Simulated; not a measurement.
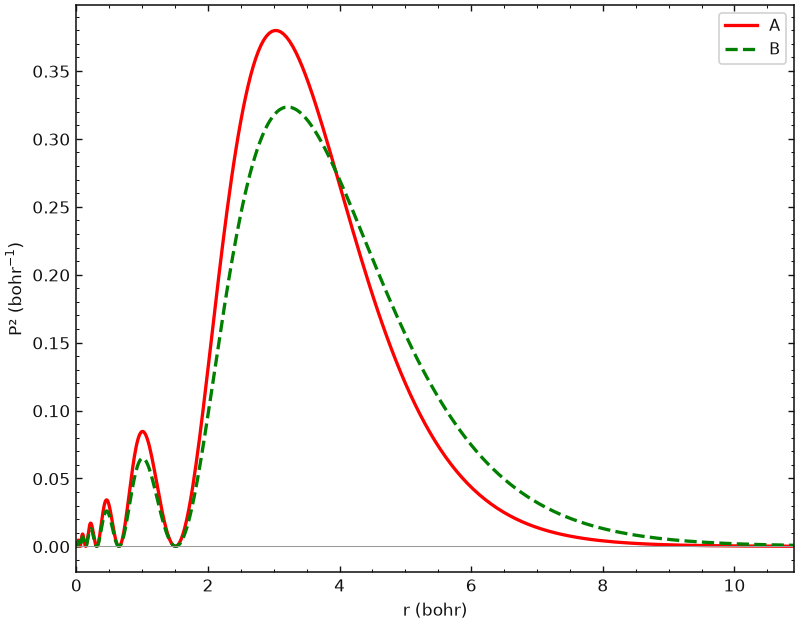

Atomic fermium (Fm) was computed in two configurations: [Rn] 5f12 6d1 7s1 (5f5/2: 6, 5f7/2: 6, 6d3/2: 1); [Rn] 5f12 6f1 7s1 (5f5/2: 6, 5f7/2: 6, 6f5/2: 1). Computed with the in-house radial solver: Dirac Kohn-Sham, PBE, spin-unpolarised, spherical densities, finite nucleus.

The plot shows P² of the 7s orbital in both runs (large components where relativistic).

Q: Assign A and B.

Answer: A is [Rn] 5f12 6f1 7s1 (5f5/2: 6, 5f7/2: 6, 6f5/2: 1) (⟨r⟩ = 3.51 bohr, eigenvalue −7.80 eV); B is [Rn] 5f12 6d1 7s1 (5f5/2: 6, 5f7/2: 6, 6d3/2: 1) (⟨r⟩ = 3.90 bohr, eigenvalue −4.09 eV). The orbital is smaller where the other electrons screen the nucleus less.

Run times: of two timed runs behind this, the shorter needed 0.31 s of wall time and the longer 0.33 s, on one thread (processor not recorded).
